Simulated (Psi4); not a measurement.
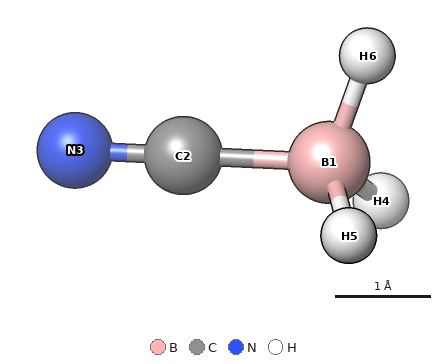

*The structure (ball-and-stick view, seen at a tilt; atoms are numbered from 1 in the order of the input).*

Bond lengths as drawn: B–C 1.56 Å, B–H 1.22 Å and C–N 1.16 Å.

## Run report: CH$_{3}$BN (charge −1), property calculation (part 1 of 2)

The run: property calculation of CH$_{3}$BN, charge −1, SMILES [BH3-]C#N. Method and program: CASSCF/6-31G*, RHF (Psi4 1.11).

The geometry comes from this level: GFN2-xTB.

The input (calc.inp):
```
memory 1600 mb

molecule system {
  -1 1
  B     -0.274220     0.361640    -0.245060
  C      0.552190    -0.729680     0.493070
  N      1.168130    -1.542260     1.043470
  H     -1.344600    -0.122440    -0.588070
  H      0.356920     0.734400    -1.225380
  H     -0.458410     1.298330     0.521960
  symmetry c1
}

set {
  reference rhf
  scf_type pk
  restricted_docc [10]
  mcscf_type conv
  mcscf_algorithm ts
  mcscf_maxiter 60
  active [3]
  nat_orbs true
  mcscf_r_convergence 0.0001
  mcscf_e_convergence 1e-06
  basis_guess true
}

E, wfn = energy("casscf/6-31G*", return_wfn=True)
oeprop(wfn, "DIPOLE", "MULTIPOLE(3)", "NO_OCCUPATIONS", "LOWDIN_CHARGES", "ESP_AT_NUCLEI", title="CASSCF")
```

Run as:
```bash
psi4 -n 1 calc.inp calc.out
```

The program's output:
```
Psi4 1.11 release

  //>>>>>>>>>>>>>>>>>>>>>>>>>>>>>>>>>>>//
  //       Guess SCF, 3-21g Basis      //
  //<<<<<<<<<<<<<<<<<<<<<<<<<<<<<<<<<<<//

   => Loading Basis Set <=

    Name: 3-21G
    Role: ORBITAL
    Keyword: BASIS

         ---------------------------------------------------------
                           SCF Castup computation
         ---------------------------------------------------------
                                   SCF
                              RHF Reference
                        1 Threads,   1525 MiB Core
         ---------------------------------------------------------

  ==> Geometry <==

    Molecular point group: c1
    Full point group: C1

    Geometry (in Angstrom), charge = -1, multiplicity = 1:

       Center              X                  Y                   Z               Mass
    ------------   -----------------  -----------------  -----------------  -----------------
         B           -0.736488475826     0.972240122613    -0.657917213403    11.009305360000
         C            0.089921524174    -0.119079877387     0.080212786597    12.000000000000
         N            0.705861524174    -0.931659877387     0.630612786597    14.003074004430
         H           -1.806868475826     0.488160122613    -1.000927213403     1.007825032230
         H           -0.105348475826     1.345000122613    -1.638237213403     1.007825032230
         H           -0.920678475826     1.908930122613     0.109102786597     1.007825032230

  Running in c1 symmetry.

  Rotational constants: A =      4.14453  B =      0.29179  C =      0.29179 [cm^-1]
  Rotational constants: A = 124249.87951  B =   8747.76679  C =   8747.71244 [MHz]
  Nuclear repulsion =   51.043412472214783

  Charge       = -1
  Multiplicity = 1
  Electrons    = 22
  Nalpha       = 11
  Nbeta        = 11

  ==> Algorithm <==

  SCF Algorithm Type is PK.
  DIIS enabled.
  MOM disabled.
  Fractional occupation disabled.
  Guess Type is SAD.
  Energy threshold   = 1.00e-08
  Density threshold  = 1.00e-08
  Integral threshold = 1.00e-12

  ==> Primary Basis <==

  Basis Set: 3-21G
    Blend: 3-21G
    Number of shells: 21
    Number of basis functions: 33
    Number of Cartesian functions: 33
    Spherical Harmonics?: false
    Max angular momentum: 1

  ==> Integral Setup <==

  Using in-core PK algorithm.
   Calculation information:
      Number of atoms:                   6
      Number of AO shells:              21
      Number of primitives:             36
      Number of atomic orbitals:        33
      Number of basis functions:        33

      Integral cutoff                 1.00e-12
      Number of threads:                 1

  Performing in-core PK
  Using 315282 doubles for integral storage.
  We computed 25651 shell quartets total.
  Whereas there are 26796 unique shell quartets.

  ==> DiskJK: Disk-Based J/K Matrices <==

    J tasked:                  Yes
    K tasked:                  Yes
    wK tasked:                  No
    Memory [MiB]:             1144
    Schwarz Cutoff:          1E-12

  Minimum eigenvalue in the overlap matrix is 1.0092380257E-02.
  Reciprocal condition number of the overlap matrix is 2.5380515303E-03.
    Using symmetric orthogonalization.

  ==> Pre-Iterations <==

  SCF Guess: Superposition of Atomic Densities via on-the-fly atomic UHF (no occupation information).

   -------------------------
    Irrep   Nso     Nmo
   -------------------------
     A         33      33
   -------------------------
    Total      33      33
   -------------------------

  ==> Iterations <==

                        Total Energy        Delta E     RMS |[F,P]|

   @RHF iter SAD:  -116.86576103896279   -1.16866e+02   0.00000e+00
   @RHF iter   1:  -118.03255169919370   -1.16679e+00   9.59647e-03 DIIS/ADIIS
   @RHF iter   2:  -118.08402505469022   -5.14734e-02   5.37476e-03 DIIS/ADIIS
   @RHF iter   3:  -118.09554955537308   -1.15245e-02   1.54278e-03 DIIS/ADIIS
   @RHF iter   4:  -118.09707867157906   -1.52912e-03   4.44635e-04 DIIS/ADIIS
   @RHF iter   5:  -118.09728010589028   -2.01434e-04   4.88846e-05 DIIS
   @RHF iter   6:  -118.09728355805115   -3.45216e-06   9.09858e-06 DIIS
   @RHF iter   7:  -118.09728362115845   -6.31073e-08   1.34328e-06 DIIS
   @RHF iter   8:  -118.09728362312197   -1.96351e-09   3.16194e-07 DIIS
   @RHF iter   9:  -118.09728362319265   -7.06848e-11   6.65283e-08 DIIS
   @RHF iter  10:  -118.09728362319584   -3.18323e-12   8.94673e-09 DIIS
  Energy and wave function converged.

  ==> Post-Iterations <==

    Orbital Energies [Eh]
    ---------------------

    Doubly Occupied:

       1A    -15.258345     2A    -10.971193     3A     -7.283265
       4A     -1.005711     5A     -0.562222     6A     -0.359578
       7A     -0.286622     8A     -0.283855     9A     -0.283799
      10A     -0.196291    11A     -0.196169

    Virtual:

      12A      0.432386    13A      0.432414    14A      0.511414
      15A      0.602557    16A      0.602795    17A      0.666325
      18A      0.679017    19A      0.859511    20A      0.859648
      21A      1.073983    22A      1.271081    23A      1.271165
      24A      1.359214    25A      1.402346    26A      1.615572
      27A      1.615914    28A      1.660958    29A      1.725871
      30A      1.725932    31A      1.748447    32A      2.208412
      33A      3.277508

    Final Occupation by Irrep:
              A
    DOCC [    11 ]
    NA   [    11 ]
    NB   [    11 ]

  @RHF Final Energy:  -118.09728362319584

   => Energetics <=

    Nuclear Repulsion Energy =             51.0434124722147828
    One-Electron Energy =                -264.9072906385770239
    Two-Electron Energy =                  95.7665945431664056
    Total Energy =                       -118.0972836231958354

Computation Completed

  //>>>>>>>>>>>>>>>>>>>>>>>>>>>>>>>>>>>//
  //                SCF                //
  //<<<<<<<<<<<<<<<<<<<<<<<<<<<<<<<<<<<//

   => Loading Basis Set <=

    Name: 6-31G*
    Role: ORBITAL
    Keyword: BASIS

         ---------------------------------------------------------
                                   SCF
                              RHF Reference
                        1 Threads,   1525 MiB Core
         ---------------------------------------------------------

  ==> Geometry <==

    Molecular point group: c1
    Full point group: C1

    Geometry (in Angstrom), charge = -1, multiplicity = 1:

       Center              X                  Y                   Z               Mass
    ------------   -----------------  -----------------  -----------------  -----------------
         B           -0.736488475826     0.972240122613    -0.657917213403    11.009305360000
         C            0.089921524174    -0.119079877387     0.080212786597    12.000000000000
         N            0.705861524174    -0.931659877387     0.630612786597    14.003074004430
         H           -1.806868475826     0.488160122613    -1.000927213403     1.007825032230
         H           -0.105348475826     1.345000122613    -1.638237213403     1.007825032230
         H           -0.920678475826     1.908930122613     0.109102786597     1.007825032230

  Running in c1 symmetry.

  Rotational constants: A =      4.14453  B =      0.29179  C =      0.29179 [cm^-1]
  Rotational constants: A = 124249.87951  B =   8747.76679  C =   8747.71244 [MHz]
  Nuclear repulsion =   51.043412472214783

  Charge       = -1
  Multiplicity = 1
  Electrons    = 22
  Nalpha       = 11
  Nbeta        = 11

  ==> Algorithm <==

  SCF Algorithm Type is PK.
  DIIS enabled.
  MOM disabled.
  Fractional occupation disabled.
  Guess Type is SAD.
  Energy threshold   = 1.00e-08
  Density threshold  = 1.00e-08
  Integral threshold = 1.00e-12

  ==> Primary Basis <==

  Basis Set: 6-31G*
    Blend: 6-31G*
    Number of shells: 24
    Number of basis functions: 51
    Number of Cartesian functions: 51
    Spherical Harmonics?: false
    Max angular momentum: 2

  Computing basis projection from 3-21G to 6-31G*

  ==> Integral Setup <==

  Using in-core PK algorithm.
   Calculation information:
      Number of atoms:                   6
      Number of AO shells:              24
      Number of primitives:             57
      Number of atomic orbitals:        51
      Number of basis functions:        51

      Integral cutoff                 1.00e-12
      Number of threads:                 1

  Performing in-core PK
  Using 1759602 doubles for integral storage.
  We computed 44541 shell quartets total.
  Whereas there are 45150 unique shell quartets.

  ==> DiskJK: Disk-Based J/K Matrices <==

    J tasked:                  Yes
    K tasked:                  Yes
    wK tasked:                  No
    Memory [MiB]:             1144
    Schwarz Cutoff:          1E-12

  Minimum eigenvalue in the overlap matrix is 2.6623991167E-03.
  Reciprocal condition number of the overlap matrix is 4.2686801470E-04.
    Using symmetric orthogonalization.

  ==> Pre-Iterations <==

  SCF Guess: Orbitals guess was supplied from a previous computation.

   -------------------------
    Irrep   Nso     Nmo
   -------------------------
     A         51      51
   -------------------------
    Total      51      51
   -------------------------

  ==> Iterations <==

                        Total Energy        Delta E     RMS |[F,P]|

   @RHF iter   0:  -118.66948840458828   -1.18669e+02   1.45743e-02
   @RHF iter   1:  -118.76630214372646   -9.68137e-02   1.18144e-03 DIIS/ADIIS
   @RHF iter   2:  -118.76794114370779   -1.63900e-03   2.97399e-04 DIIS/ADIIS
   @RHF iter   3:  -118.76805326838982   -1.12125e-04   1.22706e-04 DIIS/ADIIS
   @RHF iter   4:  -118.76807427539072   -2.10070e-05   5.92241e-05 DIIS
   @RHF iter   5:  -118.76807839247446   -4.11708e-06   8.78437e-06 DIIS
   @RHF iter   6:  -118.76807863363831   -2.41164e-07   1.97622e-06 DIIS
   @RHF iter   7:  -118.76807864265716   -9.01885e-09   3.18691e-07 DIIS
   @RHF iter   8:  -118.76807864285422   -1.97062e-10   7.00736e-08 DIIS
   @RHF iter   9:  -118.76807864286363   -9.40759e-12   1.31132e-08 DIIS
   @RHF iter  10:  -118.76807864286408   -4.54747e-13   2.81974e-09 DIIS
  Energy and wave function converged.

  ==> Post-Iterations <==

    Orbital Energies [Eh]
    ---------------------

    Doubly Occupied:

       1A    -15.341319     2A    -11.034409     3A     -7.327388
       4A     -0.986352     5A     -0.568273     6A     -0.370242
       7A     -0.294557     8A     -0.284060     9A     -0.283999
      10A     -0.203248    11A     -0.203129

    Virtual:

      12A      0.421844    13A      0.421876    14A      0.494553
      15A      0.577220    16A      0.577407    17A      0.581315
      18A      0.622745    19A      0.823961    20A      0.824097
      21A      1.006239    22A      1.039294    23A      1.039345
      24A      1.047641    25A      1.157280    26A      1.294344
      27A      1.294362    28A      1.350775    29A      1.351099
      30A      1.395729    31A      1.484775    32A      1.733389
      33A      1.745763    34A      1.745839    35A      1.882314
      36A      2.009659    37A      2.009693    38A      2.244878
      39A      2.245005    40A      2.364217    41A      2.364491
      42A      2.401545    43A      2.540035    44A      2.540129
      45A      3.255958    46A      3.261643    47A      3.261676
      48A      3.746363    49A      4.153088    50A      4.539373
      51A      5.036600

    Final Occupation by Irrep:
              A
    DOCC [    11 ]
    NA   [    11 ]
    NB   [    11 ]

  @RHF Final Energy:  -118.76807864286408

   => Energetics <=

    Nuclear Repulsion Energy =             51.0434124722147828
    One-Electron Energy =                -265.8290287456638339
    Two-Electron Energy =                  96.0175376305849682
    Total Energy =                       -118.7680786428640829

Computation Completed

Properties will be evaluated at   0.000000,   0.000000,   0.000000 [a0]

Properties computed using the SCF density matrix

 Multipole Moments:

 ------------------------------------------------------------------------------------
     Multipole            Electronic (a.u.)      Nuclear  (a.u.)        Total (a.u.)
```

The Psi4 run behind this (6 atoms in its input) needed 5.1 s of wall time on one thread of Intel Xeon 6975P-C (Granite Rapids). The host was shared with other jobs.
